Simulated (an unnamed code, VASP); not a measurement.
# Cross-check of SnS2 (1T-SnS2 monolayer) between VASP and the unnamed code

Aim: how closely do two programs agree when they are given the same cell, functional and k mesh?

Main program and level: unnamed code; plane waves, with VASP 6.6.1 beside it; band structure at PBE with D3(BJ), spin-orbit coupling, single point at PBE with D3(BJ) and band structure at PBE with D3(BJ).

**1. The structure**

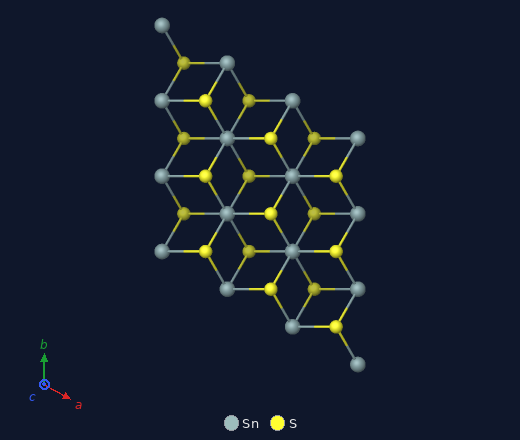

Start, viewed from above; tin teal, sulfur yellow. 3×3×1 cells are drawn. Some periodic images of atoms are drawn too.

The cell holds 3 atoms: 1 Sn and 2 S. Its edges and angles: a = 3.661 Å, b = 3.661 Å, c = 22.000 Å, α = 90.0°, β = 90.0°, γ = 120.0°. Vacuum lies along c.

**2. The unnamed code: band structure, PBE with D3(BJ), spin-orbit coupling**

The unnamed code runs on its fully relativistic PAW (standard-fr) files.

Levels along a path test the potential and the projectors away from the mesh points.

input.yaml

```yaml
crystal:
  lattice:
    - [3.6605172478, 0.0, 0.0]
    - [-1.8302586239, 3.1701009276, 0.0]
    - [0.0, 0.0, 22.0]
  atoms:
    - { symbol: Sn, position: [0.0, 0.0, 0.5] }
    - { symbol: S, position: [0.3333333333, 0.6666666667, 0.432520817] }
    - { symbol: S, position: [0.6666666667, 0.3333333333, 0.567479183] }
hamiltonian:
  xc: pbe
  pseudopotentials: { kind: paw_fr }
  dispersion: d3bj
magnetization:
  noncollinear: true
  spin_orbit: true
kpoints:
  mp_grid: { grid: [9, 9, 1] }
  band_path:
    path:
      - [0.0, 0.0, 0.0]
      - [0.03846, 0.0, 0.0]
      - [0.07692, 0.0, 0.0]
      - [0.15385, 0.0, 0.0]
      - [0.19231, 0.0, 0.0]
      - [0.26923, 0.0, 0.0]
      - [0.30769, 0.0, 0.0]
      - [0.34615, 0.0, 0.0]
      - [0.42308, 0.0, 0.0]
      - [0.46154, 0.0, 0.0]
      - [0.5, 0.0, 0.0]
      - [0.48718, 0.02564, 0.0]
      - [0.47436, 0.05128, 0.0]
      - [0.44872, 0.10256, 0.0]
      - [0.4359, 0.12821, 0.0]
      - [0.41026, 0.17949, 0.0]
      - [0.39744, 0.20513, 0.0]
      - [0.37179, 0.25641, 0.0]
      - [0.35897, 0.28205, 0.0]
      - [0.34615, 0.30769, 0.0]
      - [0.33333, 0.33333, 0.0]
      - [0.30769, 0.30769, 0.0]
      - [0.25641, 0.25641, 0.0]
      - [0.23077, 0.23077, 0.0]
      - [0.20513, 0.20513, 0.0]
      - [0.15385, 0.15385, 0.0]
      - [0.12821, 0.12821, 0.0]
      - [0.07692, 0.07692, 0.0]
      - [0.05128, 0.05128, 0.0]
      - [0.0, 0.0, 0.0]
    npoints: 1
scf:
  occupations: { method: gaussian, width: 0.03 }
  n_extra_bands: 14
efield:
  axis: 3
  dipole_correction: true
  ramp_width: 0.04
output:
  forces: true
  eigenvalues: true
```

Launch:

```
$ dft run input.yaml --threads 4 --pin off --max-ram 9216MiB --backend cpu --events-out ev --progress --plain --runs-dir out
```

Numbers of over 12 decimals in the logs are rounded to 6 here.

What it wrote:

```text
scf.n_extra_bands = 14 over 26 filled bands (N_el = 26.0): the run solves 40 bands
Engine: dft, aarch64-unknown-linux-gnu
Pseudopotentials: kind: paw_fr
Pseudopotential: Sn, paw_fr, valence charge 14, recommended cutoff 420 eV (normal), Sn.paw#standard-fr
Pseudopotential: S, paw_fr, valence charge 6, recommended cutoff 420 eV (normal), S.paw#standard-fr
Functional definition: PBE
  parameter kappa = 0.804
  parameter beta = 0.066725
  exchange = pbe_x(kappa = kappa, mu = beta*pi^2/3)
  correlation = pbe_c(beta = beta)
non-collinear run that drives no moment, with spin-orbit: no starting moment large enough to seed its density (crystal.atoms[].spin), no starting occupations that ask for one, no magnetisation constraint and no magnetic field, so the semilocal B_xc is pinned to zero
Crystal: 3 atoms, lattice volume = 255.293 Å³
Basis set: ecut = 420 eV, 4933 PW (Γ), exchange–correlation on 50×50×300 points (8 copies of the dense FFT grid, shifted against one another)
Bands: 40, of which v1, the nominal top of the filled ones, is band 26 counted from 1 (25 counted from 0)
Symmetry: 6 space group operations + 6 with time reversal
k-points: 12 of 81 (time reversal used)
Projection manifold: j_resolved (fully-relativistic pseudo-atomic orbitals)
Non-local potential: Sn, projectors of the file, l = 0: 2, l = 1: 4, l = 2: 4, l = 3: 4
Non-local potential: S, projectors of the file, l = 0: 2, l = 1: 4, l = 2: 4
PAW form: soft (Blöchl's): semilocal exchange-correlation on the pseudo side does not see the compensation charge
PAW one-centre angular grid: Sn, 590 points (default); XC on 64 Gauss nodes
PAW one-centre angular grid: S, 110 points (default); XC on 64 Gauss nodes
Initial density: superposition of atomic densities (neutral atoms: chi_scale 0, normalization atom)
Initial wavefunctions: pseudopotential atomic-orbital guess
Functional: x = pbe(κ = 0.804, μ = 0.219515), c = pbe(β = 0.066725)
SCF iter   1: F=—  HF=-7832.826876 eV  |F-HF|=—  |Δ(HF+E_count)|=         —  Δρ=2.20e-2  dr2=1.78e0  dr2_m=0.00e0 (ungated)  ethr=3.10e-3  |M|=0.00e0 ∫|m|=0.00e0 μB  |m|>n=0.0e0 m-floor=0.0e0 τ_xc=0.0e0  β_m=0.30  p=0.000 e·Å  D=2.06e-14 V/Å  ΔV_dip=-0.00 eV  dr2_dipole=4.25e-8  V_vac-E_F(+/−)=6.47/6.47 eV  ⟨swp⟩=11.8  Hψ=3247  notcnv=0  defer=35
efield: sawtooth ramp at fractional position 0.9800 (placed from the atoms, in the widest stretch of the axis that holds none; the zero of the levels goes with the place), width 0.0400; the density the first Hamiltonian is built on has a dipole p = 0.000 e·Å; the dipole correction subtracts the counter field D = 2.06e-14 V/Å, which shifts the + side's vacuum level by -0.00 eV against the − side's; the planar-averaged density in the ramp window peaks in size at 3.5e-8 e/Å³
preconditioner: auto → none  [insulator: Δε(μ)=2.112 eV  Ē_g=16.859 eV  σ=0.030 eV  W_gap=1.00  n_scr=12 (ndim 8)  ℏωp=11.9 eV  f_vac=0.692  D(μ)=0.00/eV (n_scr^D=0)  ε∞_Penn≈1.5]
SCF iter   2: F=—  HF=-7832.360366 eV  |F-HF|=—  |Δ(HF+E_count)|=   4.67e-1  Δρ=1.18e-2  dr2=2.98e-1  dr2_m=0.00e0 (ungated)  ethr=3.10e-3  |M|=0.00e0 ∫|m|=0.00e0 μB  |m|>n=0.0e0 m-floor=0.0e0 τ_xc=0.0e0  β_m=0.37  p=0.000 e·Å  D=7.36e-5 V/Å  ΔV_dip=-0.00 eV  dr2_dipole=2.04e-7  V_vac-E_F(+/−)=6.37/6.37 eV  ⟨swp⟩=3.2  Hψ=856  notcnv=0  defer=100
SCF iter   3: F=—  HF=-7832.314654 eV  |F-HF|=—  |Δ(HF+E_count)|=   4.57e-2  Δρ=5.91e-3  dr2=5.36e-2  dr2_m=0.00e0 (ungated)  ethr=1.14e-3  |M|=0.00e0 ∫|m|=0.00e0 μB  |m|>n=0.0e0 m-floor=0.0e0 τ_xc=0.0e0  β_m=0.42  p=-0.000 e·Å  D=-2.15e-4 V/Å  ΔV_dip=0.00 eV  dr2_dipole=2.28e-6  V_vac-E_F(+/−)=5.92/5.92 eV  ⟨swp⟩=2.3  Hψ=577  notcnv=0  defer=100
SCF iter   4: F=—  HF=-7832.314288 eV  |F-HF|=—  |Δ(HF+E_count)|=   3.66e-4  Δρ=2.38e-3  dr2=7.68e-3  dr2_m=0.00e0 (ungated)  ethr=2.06e-4  |M|=0.00e0 ∫|m|=0.00e0 μB  |m|>n=0.0e0 m-floor=0.0e0 τ_xc=0.0e0  β_m=0.52  p=0.001 e·Å  D=6.75e-4 V/Å  ΔV_dip=-0.01 eV  dr2_dipole=2.36e-5  V_vac-E_F(+/−)=5.96/5.97 eV  ⟨swp⟩=2.4  Hψ=584  notcnv=0  defer=100
SCF iter   5: F=—  HF=-7832.315389 eV  |F-HF|=—  |Δ(HF+E_count)|=   1.10e-3  Δρ=4.44e-4  dr2=3.74e-3  dr2_m=0.00e0 (ungated)  ethr=2.95e-5  |M|=0.00e0 ∫|m|=0.00e0 μB  |m|>n=0.0e0 m-floor=0.0e0 τ_xc=0.0e0  β_m=0.35  p=-0.006 e·Å  D=-4.11e-3 V/Å  ΔV_dip=0.09 eV  dr2_dipole=8.65e-4  V_vac-E_F(+/−)=5.98/5.89 eV  ⟨swp⟩=2.4  Hψ=682  notcnv=0  defer=100
SCF iter   6: F=—  HF=-7832.314873 eV  |F-HF|=—  |Δ(HF+E_count)|=   5.16e-4  Δρ=2.11e-4  dr2=8.12e-5  dr2_m=0.00e0 (ungated)  ethr=1.44e-5  |M|=0.00e0 ∫|m|=0.00e0 μB  |m|>n=0.0e0 m-floor=0.0e0 τ_xc=0.0e0  β_m=0.50  p=0.001 e·Å  D=3.63e-4 V/Å  ΔV_dip=-0.01 eV  dr2_dipole=5.68e-6  V_vac-E_F(+/−)=5.94/5.94 eV  ⟨swp⟩=2.0  Hψ=486  notcnv=0  defer=100
SCF iter   7: F=—  HF=-7832.314876 eV  |F-HF|=—  |Δ(HF+E_count)|=   3.32e-6  Δρ=7.16e-5  dr2=1.28e-5  dr2_m=0.00e0 (ungated)  ethr=3.12e-7  |M|=0.00e0 ∫|m|=0.00e0 μB  |m|>n=0.0e0 m-floor=0.0e0 τ_xc=0.0e0  β_m=0.49  p=0.000 e·Å  D=7.09e-5 V/Å  ΔV_dip=-0.00 eV  dr2_dipole=2.06e-7  V_vac-E_F(+/−)=5.94/5.94 eV  ⟨swp⟩=2.0  Hψ=774  notcnv=0  defer=100
SCF iter   8: F=—  HF=-7832.314878 eV  |F-HF|=—  |Δ(HF+E_count)|=   2.12e-6  Δρ=2.77e-5  dr2=1.73e-6  dr2_m=0.00e0 (ungated)  ethr=4.94e-8  |M|=0.00e0 ∫|m|=0.00e0 μB  |m|>n=0.0e0 m-floor=0.0e0 τ_xc=0.0e0  β_m=0.75  p=0.000 e·Å  D=1.14e-5 V/Å  ΔV_dip=-0.00 eV  dr2_dipole=8.18e-9  V_vac-E_F(+/−)=5.94/5.94 eV  ⟨swp⟩=2.3  Hψ=570  notcnv=0  defer=100
SCF iter   9: F=-7832.314878 eV  HF=-7832.314878 eV  |F-HF|=1.40e-8  |Δ(HF+E_count)|=   1.55e-8  Δρ=3.21e-6  dr2=2.77e-8  dr2_m=0.00e0 (ungated)  ethr=3.85e-10  |M|=0.00e0 ∫|m|=0.00e0 μB  |m|>n=0.0e0 m-floor=0.0e0 τ_xc=0.0e0  p=0.000 e·Å  D=8.95e-6 V/Å  ΔV_dip=-0.00 eV  dr2_dipole=5.54e-10  V_vac-E_F(+/−)=5.94/5.94 eV  ⟨swp⟩=17.2  Hψ=3571  notcnv=0
SCF 1 converged in 9 iterations: F = -7832.314878 eV  dr2 = 2.77e-8
  greatest PAW one-centre occupation: 0.993 electrons in one spin orbital (limit 2), on the Sn atom at site 0 (counted from 0), in its partial waves of l = 2
NSCF: frozen V_eff on 30 k-points
efield: sawtooth ramp at fractional position 0.9800 (kept from the solve that this one continues, or follows in the run), width 0.0400; the density the first Hamiltonian is built on has a dipole p = 0.000 e·Å; the dipole correction subtracts the counter field D = 8.95e-6 V/Å, which shifts the + side's vacuum level by -0.00 eV against the − side's; the planar-averaged density in the ramp window peaks in size at 7.0e-8 e/Å³
SCF converged after 9 iterations
Magnetization: |M| = 0.0000 μB,  M = (+0.0000, +0.0000, +0.0000) μB
Absolute magnetization: 0.0000 μB (∫|m|)
  site 0: m = (+0.0000, +0.0000, +0.0000) μB, |m| = 0.0000 μB  (R = 1.07 Å)
  site 1: m = (+0.0000, +0.0000, +0.0000) μB, |m| = 0.0000 μB  (R = 1.07 Å)
  site 2: m = (+0.0000, +0.0000, +0.0000) μB, |m| = 0.0000 μB  (R = 1.07 Å)
Free energy (F): -7832.314878 eV
Harris-Foulkes:  -7832.314878 eV  (|F-HF|=1.40e-8)
Internal energy: -7832.314878 eV  (E = F + TS)
E sigma→0 (E₀):  -7832.314878 eV
Fermi energy:    -2.452510 eV
Dipole field:    D = -0.000019 V/Å  (p = -0.000027 e·Å, saw-weighted, corrected)
Work function:   Φ+ = 5.9401 eV   Φ− = 5.9397 eV
Levels:          The Fermi level and band energies are counted from a zero that moves with the ramp; work functions are not
--- Per-component energies (eV) ---
  E_band       = -367.912683
  E_kinetic    = 400.172400
  E_local      = -14151.173246  (includes V_loc(G=0)·N_el)
  E_nonlocal   = 27.153627
  E_hartree    = 6999.713016
  E_xc         = -574.641850
  E_vxc        = -268.370788  (∫ρ·V_xc dr)
  E_paw        = -5345.537357  (= ΣΔE_a)
  E_vpaw       = -375.124231  (= ΣTr[D̂ρ^β])
  E_aug_tail   = 0.000003  (compensation charges beyond the density's cutoff)
  E_efield     = 0.000000  (sawtooth field / dipole correction)
  E_vefield    = 0.000000  (∫n·V_field dr)
  E_ewald      = 4812.696470
  E_disp       = -0.697941  (pairwise vdW)
  E_smearing   = -0.000000  (= −TS)
  E_closure    = 0.000000  (closes the sum)
  Σ components = -7832.314878   (vs F -7832.314878, Δ=0.00e0)
--- Forces (eV/Å), atoms counted from 1 ---
  atom   1  Sn    -0.00000000    -0.00000000    -0.00005762
  atom   2  S      0.00000000     0.00000000    -0.00589805
  atom   3  S      0.00000000    -0.00000000     0.00597769
  max |Σ_I F_I| component: 2.20e-5 eV/Å
--- Band table (eV; the first three rows and the last of 12) ---
  k-point 0: bands = [... 22 lower, -3.3807, -3.3807, -3.3344, -3.3344, -0.8196, -0.8196, 0.5587, 0.5587, ... 10 higher]
  k-point 1: bands = [... 22 lower, -3.8577, -3.8577, -3.2717, -3.2717, -0.3903, -0.3903, 1.1430, 1.1430, ... 10 higher]
  k-point 2: bands = [... 22 lower, -3.9349, -3.9349, -3.3111, -3.3111, -0.5064, -0.5064, 1.5683, 1.5683, ... 10 higher]
  k-point 11: bands = [... 22 lower, -3.9362, -3.9361, -3.9256, -3.9255, -0.6067, -0.6067, 2.7249, 2.7250, ... 10 higher]
```

Run time: 24 s. Hardware: 4 threads of Arm Neoverse V1, shared host; peak memory 1.1 GiB.

Reading the cycles: dr2 is the Hartree energy of the density residual (eV), the measure of convergence; HF is the Harris–Foulkes estimate of the energy, which meets the free energy F at convergence.

**3. VASP: band structure, PBE with D3(BJ), spin-orbit coupling**

The same cell, functional, mesh and smearing now go to VASP, with its own data sets and cutoff.

Lines of VASP's logs that name or quote its potential files are left out.

INCAR

```
SYSTEM = SnS2
PREC = Normal
ENCUT = 350
EDIFF = 1E-06
NELM = 120
ISMEAR = 0
SIGMA = 0.03
LREAL = .FALSE.
ALGO = Fast
GGA = PE
IVDW = 12
LNONCOLLINEAR = .TRUE.
MAGMOM = 0 0 0 0 0 0 0 0 0
NBANDS = 28
GGA_COMPAT = .FALSE.
LASPH = .TRUE.
LSORBIT = .TRUE.
LWAVE = .FALSE.
LCHARG = .FALSE.
KPAR = 4
IDIPOL = 3
LDIPOL = .TRUE.
DIPOL = 0.5 0.5 0.5
```

POSCAR

```
SnS2
1.0
    3.6605172478      0.0000000000      0.0000000000
   -1.8302586239      3.1701009276      0.0000000000
    0.0000000000      0.0000000000     22.0000000000
Sn S
1 2
Direct
    0.0000000000      0.0000000000      0.5000000000
    0.3333333333      0.6666666667      0.4325208170
    0.6666666667      0.3333333333      0.5674791830
```

KPOINTS

```
Automatic mesh
0
Gamma
9 9 1
0 0 0
```

KPOINTS_OPT

```
Line mode
14
Line-mode
Reciprocal
  0.00000000   0.00000000   0.00000000 GAMMA
  0.50000000   0.00000000   0.00000000 M

  0.50000000   0.00000000   0.00000000 M
  0.33333333   0.33333333   0.00000000 K

  0.33333333   0.33333333   0.00000000 K
  0.00000000   0.00000000   0.00000000 GAMMA
```

Potentials, in the order of the species: Sn and S (PBE family, release 64).

Launch:

```
$ mpirun -np 4 vasp_ncl
```

What it wrote:

```text
[banner, memory and clock lines left out]
running    4 mpi-ranks, on    1 nodes
 distrk:  each k-point on    1 cores,    4 groups
 distr:  one band on    1 cores,    1 groups

 POSCAR found type information on POSCAR SnS
 POSCAR found :  2 types and       3 ions
 LDA part: xc-table for (Slater+PW92), standard interpolation
 POSCAR, INCAR and KPOINTS ok, starting setup
 FFT: planning ... GRIDC
 FFT: planning ... GRID_SOFT
 FFT: planning ... GRID
 WAVECAR not read
 entering main loop
       N       E                     dE             d eps       ncg     rms          rms(c)
DAV:   1     0.105706400368E+03    0.10571E+03   -0.39192E+03   688   0.585E+02
DAV:   2     0.229252681051E+01   -0.10341E+03   -0.97588E+02  1084   0.140E+02
DAV:   3    -0.133370523695E+02   -0.15630E+02   -0.15435E+02   844   0.611E+01
DAV:   4    -0.138242639744E+02   -0.48721E+00   -0.48492E+00   928   0.136E+01
DAV:   5    -0.138368043032E+02   -0.12540E-01   -0.12531E-01   892   0.224E+00    0.835E+00
RMM:   6    -0.133326804776E+02    0.50412E+00   -0.63253E-01   731   0.368E+00    0.566E+00
RMM:   7    -0.132922607292E+02    0.40420E-01   -0.52760E-01   756   0.354E+00    0.143E+00
RMM:   8    -0.132691054815E+02    0.23155E-01   -0.54795E-02   776   0.149E+00    0.655E-01
RMM:   9    -0.132684050179E+02    0.70046E-03   -0.12063E-02   843   0.715E-01    0.156E-01
RMM:  10    -0.132681400641E+02    0.26495E-03   -0.18242E-03   849   0.294E-01    0.549E-02
RMM:  11    -0.132682602487E+02   -0.12018E-03   -0.71659E-04   890   0.166E-01    0.272E-02
RMM:  12    -0.132682710496E+02   -0.10801E-04   -0.12315E-04   864   0.789E-02    0.275E-02
RMM:  13    -0.132683021728E+02   -0.31123E-04   -0.36524E-05   895   0.409E-02    0.522E-03
RMM:  14    -0.132683220118E+02   -0.19839E-04   -0.10349E-05   918   0.203E-02    0.404E-03
RMM:  15    -0.132683615917E+02   -0.39580E-04   -0.37880E-06   801   0.104E-02    0.205E-03
RMM:  16    -0.132683890789E+02   -0.27487E-04   -0.17603E-06   781   0.636E-03    0.167E-03
RMM:  17    -0.132684197018E+02   -0.30623E-04   -0.21731E-06   792   0.528E-03    0.155E-03
RMM:  18    -0.132684263683E+02   -0.66665E-05   -0.49500E-07   720   0.289E-03    0.359E-04
RMM:  19    -0.132684280101E+02   -0.16418E-05   -0.16508E-07   589   0.178E-03    0.332E-04
RMM:  20    -0.132684294286E+02   -0.14185E-05   -0.62285E-08   550   0.127E-03    0.444E-04
RMM:  21    -0.132684297991E+02   -0.37048E-06   -0.13897E-08   405   0.891E-04
   1 F= -.13966314E+02 E0= -.13966314E+02  d E =-.867117E-15  mag=     0.0000     0.0000    -0.0000
 Start KPOINTS_OPT (optional k-point list driver)
k-point batch [1-12\42]
       N       E                     dE             ncg
DAV:   1    -0.303827181040E+03   -0.20515E+04      696
DAV:   2    -0.142628872036E+04   -0.11225E+04     1080
DAV:   3    -0.161858359779E+04   -0.19229E+03      856
DAV:   4    -0.162466999965E+04   -0.60864E+01      992
DAV:   5    -0.162483115985E+04   -0.16116E+00      916
DAV:   6    -0.162483661837E+04   -0.54585E-02      956
DAV:   7    -0.162483684268E+04   -0.22431E-03      984
DAV:   8    -0.162483685013E+04   -0.74533E-05      828
DAV:   9    -0.162483685059E+04   -0.45619E-06      736
[...]
k-point batch [37-42\42]
       N       E                     dE             ncg
DAV:   1     0.184153760035E+04   -0.40021E+03      352
DAV:   2     0.131802901900E+04   -0.52351E+03      492
DAV:   3     0.121848521325E+04   -0.99544E+02      432
DAV:   4     0.121505629390E+04   -0.34289E+01      512
DAV:   5     0.121495882898E+04   -0.97465E-01      428
DAV:   6     0.121495522044E+04   -0.36085E-02      492
DAV:   7     0.121495510433E+04   -0.11610E-03      444
DAV:   8     0.121495509763E+04   -0.67088E-05      428
DAV:   9     0.121495509721E+04   -0.41558E-06      356
```

(Part 1 of 2 ends here.)

[Lines on the potential files, build, host, timing and source positions are cut from VASP's logs without a mark.]

[Logs are printed without paths, hosts, clocks, repeated set-up lines and the standing remarks that a program may print on its own settings, such as how far it seeks lower states.]

[Hosts, paths, dates, database ids (printed as entryN), source tags and the programs' standing remarks are cut or masked in the printed files.]
